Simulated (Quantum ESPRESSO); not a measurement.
# KMgF3, cubic perovskite type, strained in the (001) plane: a series in biaxial strain in the plane, part 2 of 6

Wanted: a table for KMgF3, cubic perovskite type, strained in the (001) plane against biaxial strain in the plane, and what can be fitted to it.

Quantum ESPRESSO 7.5; plane-wave DFT, PBE, GBRV ultrasoft pseudopotentials.

So far. Step 2 (Relaxing cell and ions of the reference):  The last row is no step: it is a fresh SCF in the final cell with a new plane-wave basis, -0 meV from the row before.

### Step 3. Variable-cell relaxation, -4 %

What the set-up leaves free in this member is relaxed.

Input file m0.relax.in:

```
&control
  prefix = 'm0.relax'
  outdir = './out'
  pseudo_dir = './pseudo'
  nstep = 40
  forc_conv_thr = 0.001
  calculation = 'vc-relax'
/
&system
  ibrav = 0
  nat = 5
  ntyp = 3
  ecutwfc = 50
  ecutrho = 250
  occupations = 'fixed'
/
&electrons
  conv_thr = 1e-10
  mixing_beta = 0.6
  electron_maxstep = 120
/
&ions
/
&cell
  cell_dofree = 'z'
  press_conv_thr = 0.3
/
ATOMIC_SPECIES
  K   39.0983  k_pbe_v1.4.uspp.F.UPF
  F   18.9984  f_pbe_v1.4.uspp.F.UPF
  Mg  24.3050  mg_pbe_v1.4.uspp.F.UPF
CELL_PARAMETERS angstrom
  3.89135252640000 0.00000000000000 0.00000000000000
  0.00000000000000 3.89135252640000 0.00000000000000
  0.00000000000000 0.00000000000000 4.05349221500000
ATOMIC_POSITIONS crystal
  K   0.000000000000 0.000000000000 0.000000000000
  F   0.500000000000 0.500000000000 0.000000000000
  Mg  0.500000000000 0.500000000000 0.500000000000
  F   0.500000000000 0.000000000000 0.500000000000
  F   0.000000000000 0.500000000000 0.500000000000
K_POINTS automatic
  6 6 6 0 0 0
```

On the command line:

```
$ OMP_NUM_THREADS=1 mpirun -n 4 pw.x -nk 4 -in m0.relax.in > m0.relax.out
```

The program printed:

```text
[banner, memory and clock lines left out]
Program PWSCF v.7.5 starts
[citation notice left out]

[...]
Message from routine setup:
[...]
bravais-lattice index     =            0
     lattice parameter (alat)  =       7.3536  a.u.
     unit-cell volume          =     414.2162 (a.u.)^3
     number of atoms/cell      =            5
     number of atomic types    =            3
     number of electrons       =        40.00
     number of Kohn-Sham states=           20
     kinetic-energy cutoff     =      50.0000  Ry
     charge density cutoff     =     250.0000  Ry
     scf convergence threshold =      1.0E-10
     mixing beta               =       0.6000
     number of iterations used =            8  plain     mixing
     energy convergence thresh.=      1.0E-04
     force convergence thresh. =      1.0E-03
     press convergence thresh. =      3.0E-01
     Exchange-correlation=  SLA  PW   PBX  PBC
                           (   1   4   3   4   0   0   0)
     nstep                     =           40

[...]
PseudoPot. # 1 for K  read from file:
     ./pseudo/k_pbe_v1.4.uspp.F.UPF
     Pseudo is Ultrasoft + core correction, Zval =  9.0
     Generated by new atomic code, or converted to UPF format
     Using radial grid of  841 points,  6 beta functions with:
                l(1) =   0
                l(2) =   0
                l(3) =   1
                l(4) =   1
                l(5) =   2
                l(6) =   2
     Q(r) pseudized with  6 coefficients,  rinner =    1.500   1.500   1.500
                                                       1.500   1.500

     PseudoPot. # 2 for F  read from file:
     ./pseudo/f_pbe_v1.4.uspp.F.UPF
     Pseudo is Ultrasoft, Zval =  7.0
     Generated by new atomic code, or converted to UPF format
     Using radial grid of  799 points,  4 beta functions with:
                l(1) =   0
                l(2) =   0
                l(3) =   1
                l(4) =   1
     Q(r) pseudized with  8 coefficients,  rinner =    0.950   0.950   0.950

     PseudoPot. # 3 for Mg read from file:
     ./pseudo/mg_pbe_v1.4.uspp.F.UPF
     Pseudo is Ultrasoft, Zval = 10.0
     Generated by new atomic code, or converted to UPF format
     Using radial grid of  821 points,  7 beta functions with:
                l(1) =   0
                l(2) =   0
                l(3) =   0
                l(4) =   1
                l(5) =   1
                l(6) =   2
                l(7) =   2
     Q(r) pseudized with  8 coefficients,  rinner =    1.200   1.200   1.200
                                                       1.200   1.200

     atomic species   valence    mass     pseudopotential
     K                 9.00    39.09830     K ( 1.00)
     F                 7.00    18.99840     F ( 1.00)
     Mg               10.00    24.30500     Mg( 1.00)

     16 Sym. Ops., with inversion, found

[...]
number of k points=    40
[...]
Dense  grid:    27739 G-vectors     FFT dimensions: (  40,  40,  40)

     Smooth grid:    19783 G-vectors     FFT dimensions: (  36,  36,  36)

     Initial potential from superposition of free atoms

     starting charge      39.1964, renormalised to      40.0000
     Starting wfcs are   25 randomized atomic wfcs

     per-process dynamical memory:    42.9 Mb

     Self-consistent Calculation

     iteration #  1     ecut=    50.00 Ry     beta= 0.60
     Davidson diagonalization with overlap
     ethr =  1.00E-02,  avg # of iterations =  2.0

     Threshold (ethr) on eigenvalues was too large:
     Diagonalizing with lowered threshold

     Davidson diagonalization with overlap
     ethr =  9.28E-04,  avg # of iterations =  1.9

     total energy              =    -328.75733226 Ry
     estimated scf accuracy    <       0.33757026 Ry

     iteration #  2     ecut=    50.00 Ry     beta= 0.60
[...]
total energy              =    -328.86483591 Ry
     estimated scf accuracy    <       0.11923742 Ry

     iteration #  3     ecut=    50.00 Ry     beta= 0.60
[...]
total energy              =    -328.88594124 Ry
     estimated scf accuracy    <       0.00309403 Ry

     iteration #  4     ecut=    50.00 Ry     beta= 0.60
[...]
total energy              =    -328.88770671 Ry
     estimated scf accuracy    <       0.00076424 Ry

     iteration #  5     ecut=    50.00 Ry     beta= 0.60
[...]
total energy              =    -328.88796093 Ry
     estimated scf accuracy    <       0.00019046 Ry

     iteration #  6     ecut=    50.00 Ry     beta= 0.60
[...]
total energy              =    -328.88797262 Ry
     estimated scf accuracy    <       0.00002636 Ry

[...]
iteration #  9     ecut=    50.00 Ry     beta= 0.60
[...]
total energy              =    -328.88798128 Ry
     estimated scf accuracy    <          7.7E-09 Ry

     iteration # 10     ecut=    50.00 Ry     beta= 0.60
[...]
total energy              =    -328.88798129 Ry
     estimated scf accuracy    <          1.8E-09 Ry

     iteration # 11     ecut=    50.00 Ry     beta= 0.60
[...]
total energy              =    -328.88798129 Ry
     estimated scf accuracy    <          3.3E-10 Ry

     iteration # 12     ecut=    50.00 Ry     beta= 0.60
[...]
End of self-consistent calculation

          k = 0.0000 0.0000 0.0000 (  2469 PWs)   bands (ev):

   -67.5606 -34.3509 -34.3464 -34.3464 -22.5123 -17.1416 -16.4790 -16.3587
    -6.0343  -5.9897  -5.9897   0.5803   0.5803   0.6531   2.3649   2.4543
     2.4543   2.7610   2.7626   2.7626

          k = 0.0000 0.0000 0.1600 (  2493 PWs)   bands (ev):

   -67.5606 -34.3524 -34.3464 -34.3464 -22.5052 -17.1234 -16.4773 -16.3832
    -6.0189  -5.9769  -5.9769   0.5989   0.5989   0.6921   2.3091   2.4170
     2.4170   2.4946   2.7081   2.7081

[...]
highest occupied level (ev):     3.1049

!    total energy              =    -328.88798129 Ry
     estimated scf accuracy    <          6.1E-12 Ry

     The total energy is the sum of the following terms:
     one-electron contribution =    -178.94118899 Ry
     hartree contribution      =     106.68832520 Ry
     xc contribution           =     -54.58363798 Ry
     ewald contribution        =    -202.05147951 Ry

     convergence has been achieved in  12 iterations

     Forces acting on atoms (cartesian axes, Ry/au):

     atom    1 type  1   force =     0.00000000    0.00000000    0.00000000
     atom    2 type  2   force =     0.00000000    0.00000000    0.00000000
     atom    3 type  3   force =     0.00000000    0.00000000    0.00000000
     atom    4 type  2   force =     0.00000000    0.00000000    0.00000000
     atom    5 type  2   force =     0.00000000    0.00000000    0.00000000

     Total force =     0.000000     Total SCF correction =     0.000000

     Computing stress (Cartesian axis) and pressure

          total   stress  (Ry/bohr**3)                   (kbar)     P=       66.93
   0.00056038   0.00000000   0.00000000           82.43        0.00        0.00
   0.00000000   0.00056038   0.00000000            0.00       82.43        0.00
   0.00000000   0.00000000   0.00024411            0.00        0.00       35.91

     BFGS Geometry Optimization
     Energy error            =      6.1E-04 Ry
     Gradient error          =      0.0E+00 Ry/Bohr
     Cell gradient error     =      3.6E+01 kbar

     number of scf cycles    =   1
     number of bfgs steps    =   0

     enthalpy           new  =    -328.8879812862 Ry

     new trust radius        =       0.0248414766 bohr
     new conv_thr            =            1.0E-10 Ry

     new unit-cell volume =    416.74412 a.u.^3 (    61.75511 Ang^3 )
     density =      3.23741 g/cm^3

CELL_PARAMETERS (angstrom)
   3.891352526   0.000000000   0.000000000
   0.000000000   3.891352526   0.000000000
   0.000000000   0.000000000   4.078230136

ATOMIC_POSITIONS (crystal)
K                0.0000000000        0.0000000000        0.0000000000
F                0.5000000000        0.5000000000        0.0000000000
Mg               0.5000000000        0.5000000000        0.5000000000
F                0.5000000000        0.0000000000        0.5000000000
F                0.0000000000        0.5000000000        0.5000000000

[...]
NEW-OLD atomic charge density approx. for the potential
     New effective cutoffs (rho, wfc):  249.42   49.99

     per-process dynamical memory:    73.4 Mb

[...]
!    total energy              =    -328.88852434 Ry
[...]
Total force =     0.000000     Total SCF correction =     0.000000
[...]
number of bfgs steps    =   1
[...]
new trust radius        =       0.0371490296 bohr
[...]
!    total energy              =    -328.88907518 Ry
[...]
Total force =     0.000000     Total SCF correction =     0.000000
[...]
number of bfgs steps    =   2
[...]
new trust radius        =       0.0484975944 bohr
[...]
!    total energy              =    -328.88935949 Ry
[...]
Total force =     0.000000     Total SCF correction =     0.000000
[...]
number of bfgs steps    =   3
[...]
new trust radius        =       0.0054004021 bohr
[...]
!    total energy              =    -328.88936264 Ry
[...]
Total force =     0.000000     Total SCF correction =     0.000000
[...]
Self-consistent Calculation

     iteration #  1     ecut=    50.00 Ry     beta= 0.60
     Davidson diagonalization with overlap
     ethr =  1.00E-06,  avg # of iterations = 11.4

     total energy              =    -328.79550686 Ry
     estimated scf accuracy    <       0.30609740 Ry

[...]
iteration # 12     ecut=    50.00 Ry     beta= 0.60
[...]
End of self-consistent calculation

          k = 0.0000 0.0000 0.0000 (  2565 PWs)   bands (ev):

   -67.9568 -34.7487 -34.7375 -34.7375 -22.8385 -17.3770 -16.7501 -16.5294
    -6.3707  -6.3027  -6.3027   0.3322   0.3322   0.4658   2.0847   2.2316
     2.2316   2.4969   2.5026   2.5026

          k = 0.0000 0.0000 0.1556 (  2550 PWs)   bands (ev):

   -67.9568 -34.7497 -34.7375 -34.7375 -22.8332 -17.3657 -16.7488 -16.5470
    -6.3539  -6.2930  -6.2930   0.3457   0.3457   0.5146   2.0393   2.2084
     2.2084   2.2424   2.4525   2.4525

[...]
highest occupied level (ev):     2.8491

!    total energy              =    -328.88940655 Ry
     estimated scf accuracy    <          5.1E-14 Ry

     The total energy is the sum of the following terms:
     one-electron contribution =    -182.20045166 Ry
     hartree contribution      =     107.87315281 Ry
     xc contribution           =     -54.54291902 Ry
     ewald contribution        =    -200.01918868 Ry

     convergence has been achieved in  12 iterations

     Forces acting on atoms (cartesian axes, Ry/au):

     atom    1 type  1   force =     0.00000000    0.00000000    0.00000000
     atom    2 type  2   force =     0.00000000    0.00000000    0.00000000
     atom    3 type  3   force =     0.00000000    0.00000000    0.00000000
     atom    4 type  2   force =     0.00000000    0.00000000    0.00000000
     atom    5 type  2   force =     0.00000000    0.00000000    0.00000000

     Total force =     0.000000     Total SCF correction =     0.000000

     Computing stress (Cartesian axis) and pressure

          total   stress  (Ry/bohr**3)                   (kbar)     P=       45.40
   0.00046172   0.00000000   0.00000000           67.92        0.00        0.00
   0.00000000   0.00046172   0.00000000            0.00       67.92        0.00
   0.00000000   0.00000000   0.00000252            0.00        0.00        0.37

[...]
```

It took 69 s on 4 MPI ranks of Arm Neoverse V1, shared host; peak memory 0.45 GiB; 4.6 min of CPU time.

Step by step:

```
step  energy less that of the first step (eV)  largest force (eV/Å)  volume (Å³)
   1                                   0.0000                0.0000        61.38
   2                                  -0.0074                0.0000        61.76
   3                                  -0.0149                0.0000        62.32
   4                                  -0.0188                0.0000        63.05
   5                                  -0.0188                0.0000        63.14
   6                                  -0.0194                0.0000        63.14
```

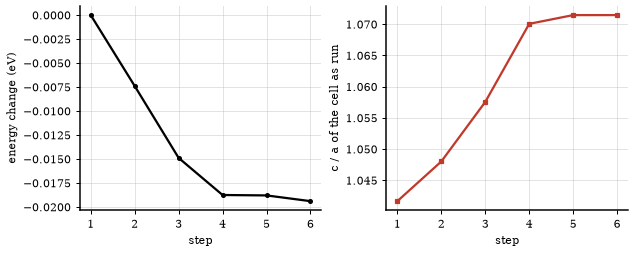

Energy and cell shape along the relaxation.

```
conventional cell, symmetrised  before  after  change
                         a (Å)   3.891  3.891  -0.0 %
                         b (Å)   3.891  3.891  -0.0 %
                         c (Å)   4.053  4.169  +2.9 %
              volume (Å³/atom)   12.28  12.63  +2.9 %
```

The relaxed structure:

```xyz
5
Lattice="3.8914 0.0000 0.0000 0.0000 3.8914 0.0000 0.0000 0.0000 4.1695" Properties=species:S:1:pos:R:3 pbc="T T T"
K     0.0000    0.0000    0.0000
F     1.9457    1.9457    0.0000
Mg    1.9457    1.9457    2.0847
F     1.9457    0.0000    2.0847
F     0.0000    1.9457    2.0847
```

 The last row is no step: it is a fresh SCF in the final cell with a new plane-wave basis, -1 meV from the row before.

This step gave:

| Property | Result |
| --- | --- |
| free energy | -4474.7683 eV |
| valence top, on the run's zero | 2.849 eV |

### Step 4. SCF with pw.x, -4 %

The self-consistent run of this member.

Input file m0.scf.in:

```
&control
  prefix = 'm0.scf'
  outdir = './out'
  pseudo_dir = './pseudo'
  calculation = 'scf'
  tprnfor = .true.
/
&system
  ibrav = 0
  nat = 5
  ntyp = 3
  ecutwfc = 40
  ecutrho = 200
  occupations = 'fixed'
  nbnd = 24
/
&electrons
  conv_thr = 1e-09
  mixing_beta = 0.6
  electron_maxstep = 120
/
ATOMIC_SPECIES
  K   39.0983  k_pbe_v1.4.uspp.F.UPF
  F   18.9984  f_pbe_v1.4.uspp.F.UPF
  Mg  24.3050  mg_pbe_v1.4.uspp.F.UPF
CELL_PARAMETERS angstrom
  3.89135252600000 0.00000000000000 0.00000000000000
  0.00000000000000 3.89135252600000 0.00000000000000
  0.00000000000000 0.00000000000000 4.16945017900000
ATOMIC_POSITIONS crystal
  K   0.000000000000 0.000000000000 0.000000000000
  F   0.500000000000 0.500000000000 0.000000000000
  Mg  0.500000000000 0.500000000000 0.500000000000
  F   0.500000000000 0.000000000000 0.500000000000
  F   0.000000000000 0.500000000000 0.500000000000
K_POINTS automatic
  6 6 6 0 0 0
```

On the command line:

```
$ OMP_NUM_THREADS=1 mpirun -n 4 pw.x -nk 4 -in m0.scf.in > m0.scf.out
```

The program printed:

```text
[banner, memory and clock lines left out]
Program PWSCF v.7.5 starts
[citation notice left out]

[...]
Message from routine setup:
[...]
bravais-lattice index     =            0
     lattice parameter (alat)  =       7.3536  a.u.
     unit-cell volume          =     426.0657 (a.u.)^3
     number of atoms/cell      =            5
     number of atomic types    =            3
     number of electrons       =        40.00
     number of Kohn-Sham states=           24
     kinetic-energy cutoff     =      40.0000  Ry
     charge density cutoff     =     200.0000  Ry
     scf convergence threshold =      1.0E-09
     mixing beta               =       0.6000
     number of iterations used =            8  plain     mixing
     Exchange-correlation=  SLA  PW   PBX  PBC
                           (   1   4   3   4   0   0   0)

[...]
PseudoPot. # 1 for K  read from file:
     ./pseudo/k_pbe_v1.4.uspp.F.UPF
     Pseudo is Ultrasoft + core correction, Zval =  9.0
     Generated by new atomic code, or converted to UPF format
     Using radial grid of  841 points,  6 beta functions with:
                l(1) =   0
                l(2) =   0
                l(3) =   1
                l(4) =   1
                l(5) =   2
                l(6) =   2
     Q(r) pseudized with  6 coefficients,  rinner =    1.500   1.500   1.500
                                                       1.500   1.500

     PseudoPot. # 2 for F  read from file:
     ./pseudo/f_pbe_v1.4.uspp.F.UPF
     Pseudo is Ultrasoft, Zval =  7.0
     Generated by new atomic code, or converted to UPF format
     Using radial grid of  799 points,  4 beta functions with:
                l(1) =   0
                l(2) =   0
                l(3) =   1
                l(4) =   1
     Q(r) pseudized with  8 coefficients,  rinner =    0.950   0.950   0.950

     PseudoPot. # 3 for Mg read from file:
     ./pseudo/mg_pbe_v1.4.uspp.F.UPF
     Pseudo is Ultrasoft, Zval = 10.0
     Generated by new atomic code, or converted to UPF format
     Using radial grid of  821 points,  7 beta functions with:
                l(1) =   0
                l(2) =   0
                l(3) =   0
                l(4) =   1
                l(5) =   1
                l(6) =   2
                l(7) =   2
     Q(r) pseudized with  8 coefficients,  rinner =    1.200   1.200   1.200
                                                       1.200   1.200

     atomic species   valence    mass     pseudopotential
     K                 9.00    39.09830     K ( 1.00)
     F                 7.00    18.99840     F ( 1.00)
     Mg               10.00    24.30500     Mg( 1.00)

     16 Sym. Ops., with inversion, found

[...]
number of k points=    40
[...]
Dense  grid:    20383 G-vectors     FFT dimensions: (  36,  36,  36)

     Smooth grid:    14543 G-vectors     FFT dimensions: (  30,  30,  32)

     Initial potential from superposition of free atoms

     starting charge      39.1964, renormalised to      40.0000
     Starting wfcs are   25 randomized atomic wfcs

     per-process dynamical memory:    30.6 Mb

     Self-consistent Calculation

     iteration #  1     ecut=    40.00 Ry     beta= 0.60
     Davidson diagonalization with overlap
     ethr =  1.00E-02,  avg # of iterations =  7.2

     Threshold (ethr) on eigenvalues was too large:
     Diagonalizing with lowered threshold

     Davidson diagonalization with overlap
     ethr =  8.38E-04,  avg # of iterations =  2.4

     total energy              =    -328.78494033 Ry
     estimated scf accuracy    <       0.31444918 Ry

     iteration #  2     ecut=    40.00 Ry     beta= 0.60
[...]
total energy              =    -328.86621845 Ry
     estimated scf accuracy    <       0.09977228 Ry

     iteration #  3     ecut=    40.00 Ry     beta= 0.60
[...]
total energy              =    -328.88583757 Ry
     estimated scf accuracy    <       0.00301234 Ry

     iteration #  4     ecut=    40.00 Ry     beta= 0.60
[...]
total energy              =    -328.88632367 Ry
     estimated scf accuracy    <       0.00024716 Ry

     iteration #  5     ecut=    40.00 Ry     beta= 0.60
[...]
total energy              =    -328.88637073 Ry
     estimated scf accuracy    <       0.00004827 Ry

     iteration #  6     ecut=    40.00 Ry     beta= 0.60
[...]
total energy              =    -328.88637997 Ry
     estimated scf accuracy    <       0.00000250 Ry

     iteration #  7     ecut=    40.00 Ry     beta= 0.60
[...]
total energy              =    -328.88638100 Ry
     estimated scf accuracy    <       0.00000088 Ry

     iteration #  8     ecut=    40.00 Ry     beta= 0.60
[...]
total energy              =    -328.88638123 Ry
     estimated scf accuracy    <       0.00000001 Ry

     iteration #  9     ecut=    40.00 Ry     beta= 0.60
[...]
End of self-consistent calculation

          k = 0.0000 0.0000 0.0000 (  1815 PWs)   bands (ev):

   -67.9537 -34.7454 -34.7342 -34.7342 -22.8434 -17.3766 -16.7497 -16.5290
    -6.3700  -6.3029  -6.3029   0.3331   0.3331   0.4667   2.0855   2.2321
     2.2321   2.4977   2.5033   2.5033  10.1372  12.7654  13.0721  14.9180

          k = 0.0000 0.0000 0.1556 (  1844 PWs)   bands (ev):

   -67.9537 -34.7464 -34.7341 -34.7341 -22.8382 -17.3653 -16.7485 -16.5465
    -6.3544  -6.2935  -6.2935   0.3463   0.3463   0.5156   2.0397   2.2088
     2.2088   2.2430   2.4531   2.4531  10.5907  12.9681  13.2928  15.0855

[...]
highest occupied, lowest unoccupied level (ev):     2.8497   10.1372

!    total energy              =    -328.88638125 Ry
     estimated scf accuracy    <          1.0E-10 Ry

     The total energy is the sum of the following terms:
     one-electron contribution =    -182.19655262 Ry
     hartree contribution      =     107.87186905 Ry
     xc contribution           =     -54.54250901 Ry
     ewald contribution        =    -200.01918868 Ry

     convergence has been achieved in   9 iterations

     Forces acting on atoms (cartesian axes, Ry/au):

     atom    1 type  1   force =     0.00000000    0.00000000    0.00000000
     atom    2 type  2   force =     0.00000000    0.00000000    0.00000000
     atom    3 type  3   force =     0.00000000    0.00000000    0.00000000
     atom    4 type  2   force =     0.00000000    0.00000000    0.00000000
     atom    5 type  2   force =     0.00000000    0.00000000    0.00000000

     Total force =     0.000000     Total SCF correction =     0.000000

[...]
```

It took 8.5 s on 4 MPI ranks; peak memory 0.36 GiB.

Numbers from this step:

* free energy: -4474.7272 eV
* valence top, on the run's zero: 2.850 eV
* conduction bottom, on the run's zero: 10.14 eV
* gap by band count: 7.287 eV

(Part 2 of 6 ends here.)

[Logs are printed without paths, hosts, clocks, repeated set-up lines and the standing remarks that a program may print on its own settings, such as how far it seeks lower states.]

[Hosts, paths, dates, database ids (printed as entryN), source tags and the programs' standing remarks are cut or masked in the printed files.]

[Maps of the electrostatic potential energy from the unnamed code leave out the sawtooth potential of an applied field or a dipole correction, so their vacuum need not be flat; planar profiles and work functions include it.]
